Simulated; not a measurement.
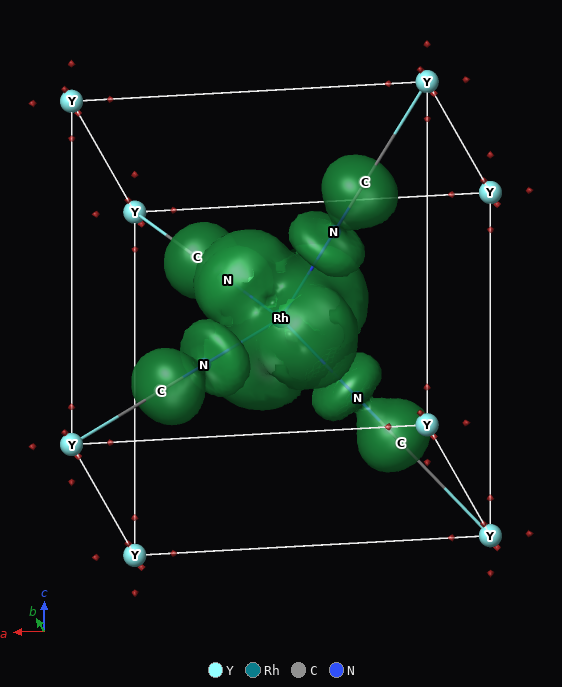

*YRhC4N4. Isosurfaces of the spin density (up minus down) at +0.01 (green) and −0.01 e/Å³ (red), seen at an oblique angle. Sticks mark near contacts.*

Space group P-43m; a structure generated by program, which may or may not match a known phase; spin-polarised.

These are results of DFT PBE, scalar-relativistic, plane waves, PAW, not measurements.

Core electrons are frozen (PAW), and the valence fields are smoothed inside the atomic spheres.

```
Y Rh C N
1.0
     6.47211    0.00000    0.00000
     0.00000    6.47211    0.00000
     0.00000    0.00000    6.47211
Y Rh C N
1 1 4 4
Direct
  0.00000 0.00000 0.00000
  0.50000 0.50000 0.50000
  0.21247 0.21247 0.21247
  0.21247 0.78753 0.78753
  0.78753 0.21247 0.78753
  0.78753 0.78753 0.21247
  0.31725 0.31725 0.31725
  0.31725 0.68275 0.68275
  0.68275 0.31725 0.68275
  0.68275 0.68275 0.31725
```

Describe the spin distribution.

The largest spin moments sit on Rh: +1.2 μB in one cell of 10 atoms: parallel main moments, as they must be, since the calculation's own cell holds one magnetic site. The cell of the calculation (10 atoms) carries 2.0 μB of net spin moment.

The PBE cell relaxation behind this (10 atoms in its input) needed 1.8 min on one thread of Intel Xeon 6975P-C (Granite Rapids), with a peak memory of 0.78 GiB. The command was `dft run input.yaml --threads 1 --pin off --max-ram 2560MiB --backend cpu --events-out ev --progress --plain --runs-dir out`. The host was shared, and the program was a development build.
